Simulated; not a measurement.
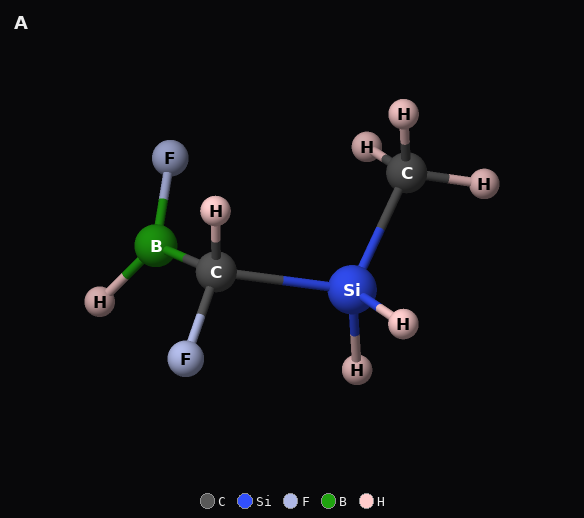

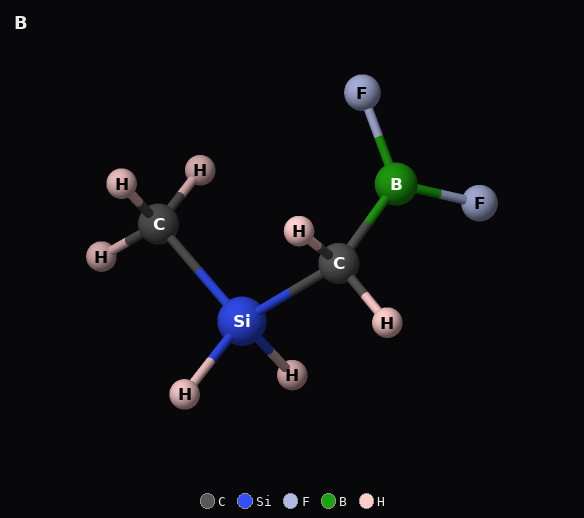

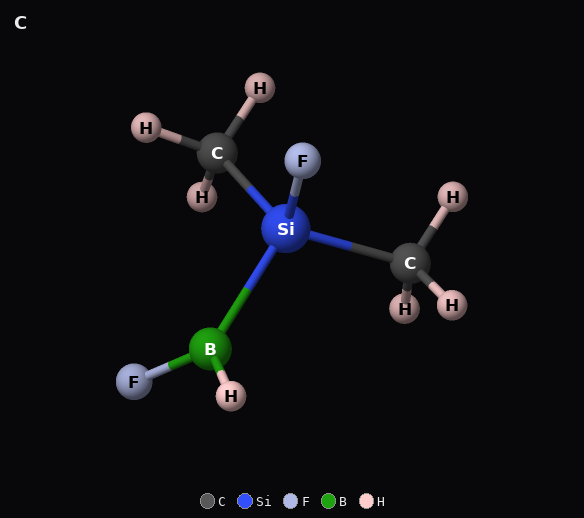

3 stationary structures of one formula. Geometries: PBE-D4/def2-SVP. Electronic energies: PBE-D4/def2-SVP, without zero-point energy. No frequency run is at hand to confirm each as a minimum. Each is one conformer, not always the lowest.

> Are they conformers, stereoisomers or constitutional isomers?

They are constitutional isomers of C2H7BF2Si: A `C[SiH2][C@H](F)BF`, B `C[SiH2]CB(F)F`, C `C[Si](C)(F)BF`.

> Rank them by energy, lowest first.

B is lowest; C lies 103.3 kJ/mol above it, A lies 278.6 kJ/mol above it.

Cost: 3 timed runs behind this (inputs of 13 atoms) needed 18 to 29 s of wall time each, on 2 threads of AMD EPYC 7R13. The hosts were shared, so the times are rough. The program was a development build.
